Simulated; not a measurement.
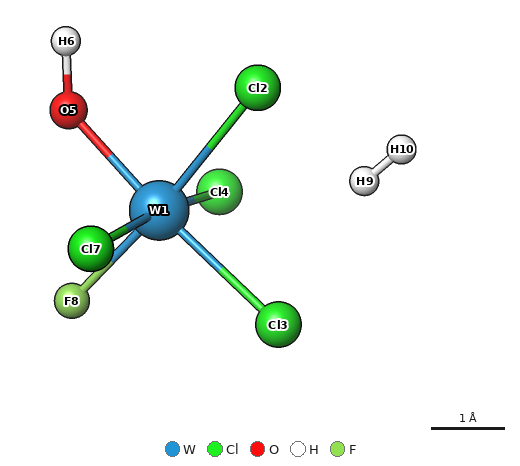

Starting structure of WH₃OCl₄F. A ball-and-stick model, seen at a tilt.

The run was meant to prepare an end point of a later path (reaction) calculation, from a guessed geometry; whether the relaxed structure still is that end point isn't judged here.

The calculation used RKS PBE/def2-SVP.

Input
```yaml
crystal:
  periodic: [false, false, false]
  atoms:
    - { symbol: W, position_ang: [-0.086353, -0.134217, -0.09385] }
    - { symbol: Cl, position_ang: [0.018468, -0.064991, 2.274146] }
    - { symbol: Cl, position_ang: [2.228722, -0.173756, -0.195771] }
    - { symbol: Cl, position_ang: [-0.053197, 2.174158, -0.37593] }
    - { symbol: O, position_ang: [-1.951144, -0.125522, 0.150391] }
    - { symbol: H, position_ang: [-2.550281, -0.130229, 0.920946] }
    - { symbol: Cl, position_ang: [-0.042707, -2.465152, -0.109102] }
    - { symbol: F, position_ang: [-0.316189, -0.250277, -1.953593] }
    - { symbol: H, position_ang: [1.608585, 1.756583, 1.396882] }
    - { symbol: H, position_ang: [1.758496, 1.830502, 2.098782] }
basis:
  gaussian: { orbitals: def2-SVP }
hamiltonian:
  xc: pbe
relax:
  f_tol: 0.03
  max_steps: 50
```

Command:
```bash
dft run input.yaml --threads 4 --pin off --max-ram 5120MiB --backend cpu --events-out ev --progress --plain --runs-dir out
```

What does the optimiser find from here?

The largest move after the best rigid fit is that of H9, 1.20 Å. Largest moves by element: H 1.20 Å, Cl 0.55 Å, W 0.34 Å, F 0.28 Å, O 0.13 Å. Near-neighbour distances that change, for instance: W1–H9 2.945 → 4.394 Å, H9–H10 0.722 → 0.769 Å, W1–Cl2 2.371 → 2.334 Å, W1–Cl4 2.326 → 2.335 Å. Among the angles between lasting bonds that change: W1–O5–H6 135.3° → 138.7°, Cl2–W1–F8 175.1° → 177.8°, Cl2–W1–Cl4 95.3° → 93.0°. The energy falls by 39.7 kJ/mol in 24 accepted moves (30 points after the start). The largest force component goes from 1.8 to 0.0063 eV/Å. The line search rejected the trial steps at points 7, 14, 15, 17, 19, 26 of the run, counted from 0. The forces were under the threshold at step 13 (counted from 0), but the run went on from there.

The structure at the end:

```xyz
10

W    -0.1859   -0.4164   -0.2583
Cl    0.1060   -0.4360    2.0574
Cl    2.1081   -0.6307   -0.4858
Cl    0.0717    1.9004   -0.3933
O    -2.0173   -0.2231    0.0979
H    -2.6064   -0.1099    0.8675
Cl   -0.3802   -2.7333   -0.3704
F    -0.4939   -0.3963   -2.1133
H     1.8249    2.7596    2.0178
H     2.1873    2.7028    2.6934
```

After the run, drawn alike:

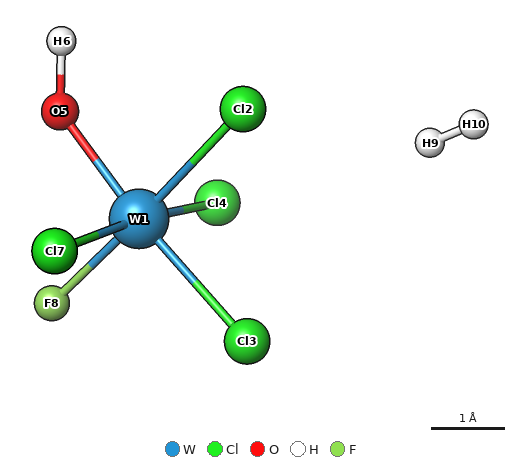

Limits of the set-up: the start holds two separate molecules, 2.5 Å apart at their closest, whose relative position is a soft coordinate and is computed without a dispersion correction.

Time and hardware: the PBE/def2-SVP relaxation behind this (10 atoms in its input) took 36 s on 4 threads of AMD EPYC 9R45 (Zen 5), with a peak memory of 0.25 GiB. The host was shared, so the time is rough. The program was a development build.
